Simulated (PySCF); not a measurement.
**Geometry relaxation of CH$_{3}$F$_{2}$NO**

The run: geometry relaxation of CH$_{3}$F$_{2}$NO, SMILES O=C(F)F.N. Method and program: PBE0-D3(BJ)/def2-SVPD geometry optimisation, gas phase (PySCF 2.14.0).

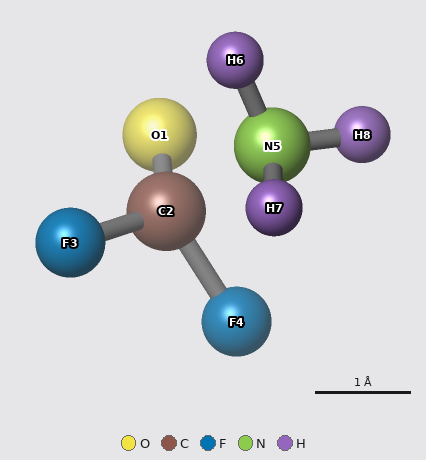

Figure 1. The structure as given in the input (ball-and-stick view, seen at a tilt; atoms are numbered from 1 in the order of the input). Bond lengths as drawn: C–F 1.36 to 1.39 Å, C–O 1.15 Å and H–N 1.01 to 1.03 Å.

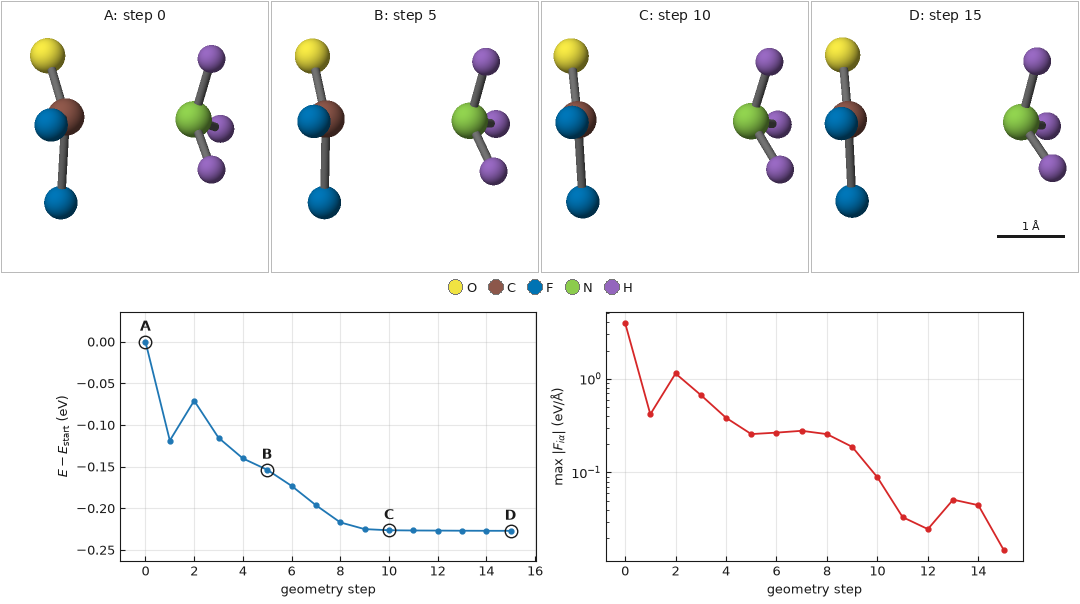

Figure 2. Frames of the relaxation (ball-and-stick view, seen at a tilt) above the curves, on which the letters mark them (steps are counted from 0).

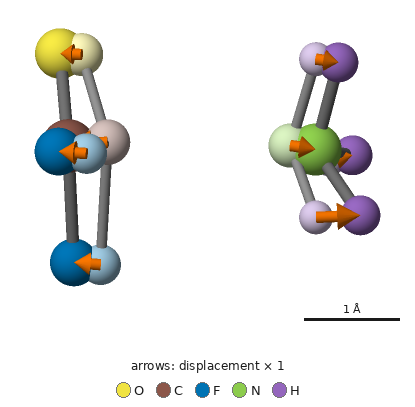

Figure 3. Start (faint) and end (solid) with the displacements as orange arrows, at true length (ball-and-stick view, seen at a tilt). The two geometries are laid on each other by the best rigid fit. H7 moves most after the best rigid fit: 0.47 Å. By element the largest moves are H 0.47 Å, C 0.42 Å, F 0.30 Å, N 0.27 Å, O 0.23 Å. Among the contacts that change: C2–F4 1.386 → 1.311 Å, C2–F3 1.362 → 1.311 Å, O1–C2 1.147 → 1.174 Å, N5–H8 1.029 → 1.016 Å. Among the angles that change: H6–N5–H7 112.4° → 107.6°, H6–N5–H8 110.4° → 107.2°, O1–C2–F4 122.6° → 125.8°. The energy falls by 0.227 eV in 15 geometry steps. The largest force component goes from 3.9 to 0.015 eV/Å. (Atoms are counted from 1 in the order of the input.)

These pictures come from the run below.

**The input**
```
{"job": {"xc": "PBE0", "basis": "def2-SVPD", "d3": "d3bj", "grid": 2, "kind": "geom", "shake": 0.01}, "charge": 0, "multiplicity": 1, "parts": [{"atoms": "0-3", "charge": 0, "multiplicity": 1}, {"atoms": "4-7", "charge": 0, "multiplicity": 1}]}
O     -0.745275     0.782054     0.716154
C     -0.427734    -0.307639     0.551232
F     -0.883261    -1.104545    -0.454888
F      0.851296    -0.763159     0.828643
N     -1.265627    -1.389267     1.923892
H     -2.260109    -1.181695     1.889521
H     -1.070415    -2.366969     1.762209
H     -0.868378    -1.092993     2.825257
```

The first line tells a small driver script what to run in PySCF; the rest is the geometry in Å.

Run as:
```bash
OMP_NUM_THREADS=1 python <driver script> task.json out
```

**What the program printed**
```
step   0  E = -368.95081606  max force = 0.076742
step   1  E = -368.95517590  max force = 0.008127
step   2  E = -368.95341655  max force = 0.022125
step   3  E = -368.95505303  max force = 0.013044
step   4  E = -368.95596451  max force = 0.007457
step   5  E = -368.95646683  max force = 0.004995
step   6  E = -368.95717593  max force = 0.005177
step   7  E = -368.95802868  max force = 0.005414
step   8  E = -368.95878722  max force = 0.004990
step   9  E = -368.95908413  max force = 0.003652
step  10  E = -368.95913428  max force = 0.001728
step  11  E = -368.95914474  max force = 0.000650
step  12  E = -368.95914885  max force = 0.000485
step  13  E = -368.95915529  max force = 0.000998
step  14  E = -368.95915805  max force = 0.000871
step  15  E = -368.95915983  max force = 0.000292
optimisation converged
```

**Trajectory as extended XYZ (Å, eV, eV/Å), 16 frames, from step=0 to step=15**
```
8
Properties=species:S:1:pos:R:3:forces:R:3 step=0 energy=-10039.66308
O    -0.7453    0.7821    0.7161   -1.0687   3.6977   0.3285
C    -0.4277   -0.3076    0.5512    1.6200  -3.9463  -0.3785
F    -0.8833   -1.1045   -0.4549    0.1828   0.2674   0.0619
F     0.8513   -0.7632    0.8286   -0.6969   0.1664  -0.2335
N    -1.2656   -1.3893    1.9239    0.3349   0.4257   0.6011
H    -2.2601   -1.1817    1.8895    0.0375  -0.1479   0.0455
H    -1.0704   -2.3670    1.7622   -0.1236  -0.2790   0.0358
H    -0.8684   -1.0930    2.8253   -0.2859  -0.1840  -0.4608
8
Properties=species:S:1:pos:R:3:forces:R:3 step=1 energy=-10039.78171
O    -0.6657    0.8585    0.7359    0.0530   0.0441   0.0717
C    -0.3533   -0.2734    0.5807   -0.3827   0.3219  -0.3932
F    -0.8281   -1.0287   -0.4245    0.0247  -0.0606   0.0331
F     0.8284   -0.7736    0.9108    0.4179  -0.1600   0.1380
N    -1.3523   -1.3204    2.0076   -0.1505  -0.2058  -0.0600
H    -2.3406   -1.1400    1.8562   -0.0017   0.0202   0.0162
H    -1.1904   -2.3233    1.9855    0.0026  -0.0011   0.0504
H    -1.0818   -0.9486    2.9096    0.0366   0.0413   0.1437
8
Properties=species:S:1:pos:R:3:forces:R:3 step=2 energy=-10039.73384
O    -0.6533    0.8749    0.7208    0.5532  -0.4269  -0.5627
C    -0.2813   -0.2231    0.4773   -0.9225   0.3154   0.7311
F    -0.8542   -1.0097   -0.4497    1.1377   0.3791   0.4007
F     0.8631   -0.7396    0.9307   -0.5100   0.0353  -0.9625
N    -1.3791   -1.3574    2.0398   -0.1196  -0.1570   0.1941
H    -2.3637   -1.1636    1.8819    0.0325  -0.0690   0.0848
H    -1.2170   -2.3596    2.0244   -0.0953   0.0236   0.1258
H    -1.0983   -0.9715    2.9367   -0.0759  -0.1005  -0.0113
8
Properties=species:S:1:pos:R:3:forces:R:3 step=3 energy=-10039.77837
O    -0.6588    0.8672    0.7283    0.3052  -0.2682  -0.2658
C    -0.3183   -0.2496    0.5277   -0.5377   0.3601   0.2036
F    -0.8453   -1.0191   -0.4400    0.6707   0.1826   0.3103
F     0.8506   -0.7553    0.9244   -0.2613  -0.0438  -0.5104
N    -1.3670   -1.3402    2.0243   -0.0949  -0.1364   0.1081
H    -2.3527   -1.1511    1.8685    0.0166  -0.0370   0.0553
H    -1.2029   -2.3421    2.0047   -0.0582   0.0015   0.0940
H    -1.0893   -0.9594    2.9239   -0.0404  -0.0590   0.0048
8
Properties=species:S:1:pos:R:3:forces:R:3 step=4 energy=-10039.80317
O    -0.6545    0.8842    0.7203    0.1867  -0.3834  -0.1355
C    -0.3266   -0.2374    0.5322   -0.0460   0.0203  -0.0943
F    -0.8200   -1.0200   -0.4389    0.2212   0.2820   0.2045
F     0.8470   -0.7606    0.9021   -0.2179   0.1848  -0.1673
N    -1.3727   -1.3479    2.0311   -0.0272   0.0562   0.1020
H    -2.3572   -1.1553    1.8733   -0.0023  -0.0509   0.0676
H    -1.2076   -2.3488    2.0121   -0.0458  -0.0190   0.0697
H    -1.0921   -0.9636    2.9298   -0.0688  -0.0899  -0.0468
8
Properties=species:S:1:pos:R:3:forces:R:3 step=5 energy=-10039.81684
O    -0.6427    0.8853    0.7049   -0.0026  -0.0975   0.0172
C    -0.3168   -0.2334    0.5174    0.1853   0.0968  -0.2569
F    -0.8038   -1.0067   -0.4544    0.0952   0.0732   0.1720
F     0.8575   -0.7469    0.8843   -0.1919   0.0264  -0.0500
N    -1.3844   -1.3546    2.0456    0.0395   0.0154  -0.0155
H    -2.3689   -1.1646    1.8912   -0.0367  -0.0366   0.0508
H    -1.2197   -2.3553    2.0289   -0.0497  -0.0344   0.0663
H    -1.1050   -0.9735    2.9440   -0.0390  -0.0433   0.0162
8
Properties=species:S:1:pos:R:3:forces:R:3 step=6 energy=-10039.83614
O    -0.6317    0.8954    0.6880   -0.0855   0.1808   0.0380
C    -0.2937   -0.2120    0.4827    0.2662  -0.0424  -0.1535
F    -0.7853   -0.9929   -0.4652   -0.0285  -0.0307  -0.0370
F     0.8636   -0.7328    0.8668   -0.0397   0.0104   0.0000
N    -1.3969   -1.3680    2.0619    0.0185  -0.0306  -0.0369
H    -2.3820   -1.1802    1.9133   -0.0669  -0.0312   0.0418
H    -1.2377   -2.3693    2.0542   -0.0500  -0.0532   0.0580
H    -1.1202   -0.9896    2.9602   -0.0141  -0.0031   0.0897
8
Properties=species:S:1:pos:R:3:forces:R:3 step=7 energy=-10039.85934
O    -0.6155    0.9139    0.6620   -0.0932   0.2626   0.0076
C    -0.2594   -0.1801    0.4328    0.2784  -0.1291   0.0277
F    -0.7618   -0.9737   -0.4861   -0.0737  -0.0662  -0.1639
F     0.8784   -0.7112    0.8427   -0.0003   0.0415  -0.0212
N    -1.4173   -1.3912    2.0886    0.0339   0.0031  -0.0280
H    -2.4029   -1.2028    1.9441   -0.0629  -0.0382   0.0463
H    -1.2642   -2.3931    2.0907   -0.0568  -0.0599   0.0595
H    -1.1410   -1.0114    2.9870   -0.0255  -0.0138   0.0719
8
Properties=species:S:1:pos:R:3:forces:R:3 step=8 energy=-10039.87998
O    -0.5925    0.9423    0.6216   -0.0604   0.2566  -0.0305
C    -0.2135   -0.1377    0.3701    0.1209  -0.1451   0.1993
F    -0.7268   -0.9459   -0.5205   -0.0954  -0.0859  -0.2523
F     0.9020   -0.6768    0.8074    0.1083   0.0397  -0.0132
N    -1.4437   -1.4233    2.1239    0.0269   0.0231  -0.0314
H    -2.4316   -1.2370    1.9894   -0.0527  -0.0217   0.0258
H    -1.3056   -2.4273    2.1456   -0.0357  -0.0642   0.0410
H    -1.1722   -1.0439    3.0244   -0.0119  -0.0025   0.0612
8
Properties=species:S:1:pos:R:3:forces:R:3 step=9 energy=-10039.88806
O    -0.5718    0.9688    0.5817   -0.0641   0.1607  -0.0081
C    -0.1825   -0.1076    0.3287    0.0821  -0.0392   0.1878
F    -0.6992   -0.9202   -0.5561    0.0168  -0.0922  -0.1192
F     0.9284   -0.6396    0.7840   -0.0137  -0.0204  -0.0843
N    -1.4644   -1.4533    2.1508    0.0185   0.0311  -0.0048
H    -2.4543   -1.2661    2.0250   -0.0302  -0.0068  -0.0020
H    -1.3427   -2.4597    2.1949   -0.0132  -0.0416   0.0075
H    -1.1971   -1.0719    3.0530    0.0038   0.0082   0.0230
8
Properties=species:S:1:pos:R:3:forces:R:3 step=10 energy=-10039.88943
O    -0.5766    0.9700    0.5777    0.0250  -0.0293  -0.0366
C    -0.1745   -0.1028    0.3218   -0.0331   0.0101   0.0888
F    -0.6812   -0.9200   -0.5689    0.0074   0.0021  -0.0380
F     0.9376   -0.6319    0.7740    0.0040   0.0247  -0.0189
N    -1.4698   -1.4556    2.1569   -0.0104  -0.0242   0.0127
H    -2.4614   -1.2706    2.0336    0.0060   0.0074  -0.0071
H    -1.3533   -2.4637    2.2059   -0.0009   0.0045   0.0016
H    -1.2045   -1.0749    3.0609    0.0020   0.0048  -0.0025
8
Properties=species:S:1:pos:R:3:forces:R:3 step=11 energy=-10039.88971
O    -0.5813    0.9692    0.5750   -0.0024  -0.0334   0.0035
C    -0.1762   -0.1037    0.3247    0.0065   0.0324  -0.0177
F    -0.6749   -0.9207   -0.5724    0.0159   0.0014   0.0232
F     0.9400   -0.6247    0.7762   -0.0248   0.0008  -0.0033
N    -1.4699   -1.4583    2.1574   -0.0059  -0.0150   0.0055
H    -2.4607   -1.2700    2.0314    0.0112   0.0044  -0.0061
H    -1.3563   -2.4666    2.2094   -0.0013   0.0086   0.0015
H    -1.2044   -1.0748    3.0602    0.0008   0.0009  -0.0066
8
Properties=species:S:1:pos:R:3:forces:R:3 step=12 energy=-10039.88983
O    -0.5866    0.9683    0.5736   -0.0105  -0.0048   0.0086
C    -0.1761   -0.1024    0.3241    0.0016   0.0057  -0.0249
F    -0.6692   -0.9221   -0.5733    0.0017   0.0000   0.0111
F     0.9405   -0.6193    0.7777    0.0024  -0.0001   0.0116
N    -1.4697   -1.4605    2.1580   -0.0013  -0.0048   0.0001
H    -2.4595   -1.2694    2.0294    0.0071   0.0026  -0.0051
H    -1.3586   -2.4689    2.2124   -0.0017   0.0015   0.0028
H    -1.2046   -1.0752    3.0600    0.0008  -0.0001  -0.0040
8
Properties=species:S:1:pos:R:3:forces:R:3 step=13 energy=-10039.89000
O    -0.6088    0.9640    0.5700   -0.0185   0.0358   0.0142
C    -0.1780   -0.0992    0.3246   -0.0019  -0.0513  -0.0326
F    -0.6510   -0.9293   -0.5740   -0.0137   0.0073  -0.0003
F     0.9420   -0.5984    0.7873    0.0298   0.0078   0.0236
N    -1.4667   -1.4681    2.1575    0.0126   0.0199  -0.0115
H    -2.4527   -1.2666    2.0187   -0.0047  -0.0028  -0.0006
H    -1.3654   -2.4764    2.2212   -0.0031  -0.0136   0.0051
H    -1.2031   -1.0757    3.0567   -0.0006  -0.0031   0.0021
8
Properties=species:S:1:pos:R:3:forces:R:3 step=14 energy=-10039.89007
O    -0.6277    0.9598    0.5681   -0.0140   0.0335   0.0119
C    -0.1810   -0.0979    0.3264   -0.0098  -0.0448  -0.0264
F    -0.6388   -0.9355   -0.5729   -0.0116   0.0059  -0.0025
F     0.9432   -0.5809    0.7958    0.0318   0.0047   0.0180
N    -1.4627   -1.4729    2.1554    0.0131   0.0203  -0.0124
H    -2.4462   -1.2646    2.0094   -0.0072  -0.0031   0.0021
H    -1.3696   -2.4815    2.2267   -0.0013  -0.0136   0.0042
H    -1.2009   -1.0760    3.0531   -0.0010  -0.0029   0.0051
8
Properties=species:S:1:pos:R:3:forces:R:3 step=15 energy=-10039.89012
O    -0.6386    0.9570    0.5682   -0.0040   0.0096   0.0033
C    -0.1840   -0.0979    0.3278   -0.0060  -0.0150  -0.0067
F    -0.6347   -0.9390   -0.5716   -0.0042   0.0029  -0.0007
F     0.9439   -0.5714    0.7993    0.0112   0.0031   0.0023
N    -1.4593   -1.4746    2.1536    0.0066   0.0074  -0.0050
H    -2.4419   -1.2639    2.0048   -0.0038  -0.0018   0.0024
H    -1.3700   -2.4835    2.2286    0.0007  -0.0050   0.0011
H    -1.1991   -1.0764    3.0513   -0.0005  -0.0011   0.0034
```

**Results in brief**

```json
{"quantity": "outcome", "value": "converged"}
{"quantity": "total energy", "value": "−368.959160 hartree"}
{"quantity": "dipole moment", "value": "2.67 D"}
{"quantity": "point group", "value": "C1"}
{"quantity": "hardware", "value": "1 CPU thread, shared host"}
{"quantity": "wall time", "value": "78 s"}
{"quantity": "peak memory", "value": "0.58 GiB"}
```

Hardware: one thread of Arm Neoverse V2. The machine was shared with other jobs.
